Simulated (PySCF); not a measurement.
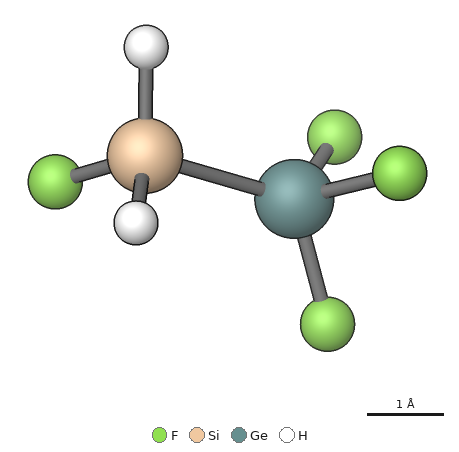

Starting structure of GeSiH2F4. Style: ball-and-stick. Shown from a free direction.

The start comes from GFN2-xTB. Its atoms were then displaced at random by about 0.01 Å.

These are results of PBE0-D3(BJ)/def2-SVP geometry optimisation, gas phase (PySCF), not measurements.

```xyz
8

F    -1.8354   -1.4436    0.0784
Si   -1.3342    0.0709   -0.1047
Ge    1.0304   -0.0662    0.0678
F     1.9088   -0.5419    1.5476
F     2.0499   -0.9325   -1.0916
F     1.7072    1.5615   -0.1163
H    -1.8219    0.8384    1.0239
H    -1.6496    0.4944   -1.4576
```

> What does the optimiser find from here?

The energy falls by 0.340 eV in 8 geometry steps. The atom that moves furthest after the best rigid fit is F4 (0.17 Å). By element the largest moves are F 0.17 Å, Ge 0.11 Å, Si 0.09 Å, H 0.05 Å. Some distances before and after: Ge3–F4 1.785 → 1.722 Å, Ge3–F5 1.770 → 1.722 Å, Ge3–F6 1.772 → 1.725 Å, Si2–H7 1.449 → 1.484 Å. Among the angles between lasting bonds that change: Si2–Ge3–F5 123.6° → 114.4°, Si2–Ge3–F4 124.4° → 115.2°, F4–Ge3–F5 97.4° → 105.2°.

Step by step:

```json
{"step": "0", "E − E(0), eV": "0.0000"}
{"step": "1", "E − E(0), eV": "-0.3035"}
{"step": "2", "E − E(0), eV": "-0.3327"}
{"step": "3", "E − E(0), eV": "-0.3373"}
{"step": "4", "E − E(0), eV": "-0.3388"}
{"step": "5", "E − E(0), eV": "-0.3392"}
{"step": "6", "E − E(0), eV": "-0.3397"}
{"step": "7", "E − E(0), eV": "-0.3398"}
{"step": "8", "E − E(0), eV": "-0.3398"}
```

Final geometry:

```xyz
8

F    -1.7553   -1.5100    0.1091
Si   -1.2633    0.0200   -0.0915
Ge    1.1166    0.0024    0.0689
F     1.7473   -0.5707    1.5652
F     1.9050   -0.9335   -1.1425
F     1.7482    1.5978   -0.1095
H    -1.8070    0.8745    0.9932
H    -1.6363    0.5004   -1.4454
```

After the run, drawn alike:

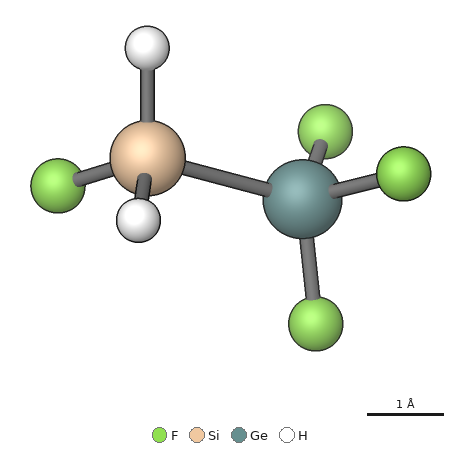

Run time: the PBE0-D3(BJ)/def2-SVP geometry optimisation behind this (8 atoms in its input) took 50 s (wall time) on one thread of Arm Neoverse V1, with a peak memory of 0.49 GiB. The host was shared with other jobs.
